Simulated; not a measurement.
# Electron bands of 1T-PbBrI monolayer

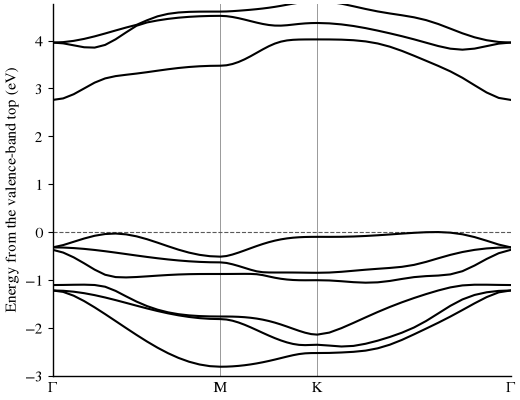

1T-PbBrI monolayer, a = 4.473 Å in the plane. The bands below were calculated with the PBE functional (a plane-wave cutoff of 420 eV and 12 × 12 × 1 k-points). Zero is the top of the valence band.

Along this path the valence-band top lies between Γ and K (about 37 % of the way from Γ) and the conduction-band bottom at Γ. That makes an indirect gap of 2.76 eV. Vertical transitions start at 3.06 eV, between Γ and M (about 6 % of the way from Γ). The top valence bands (6 of them) reach down to −2.8 eV. PBE as a rule gives too small a gap, so the measured one is probably larger. Spin–orbit coupling is left out.

Measured cost: 11 s on 4 threads of AMD EPYC 7R43 (Zen 3), shared host (SCF, bands and DOS, PBE-D3(BJ), PbIBr, 3 atoms, k-mesh 12×12×1, cutoff 420 eV).
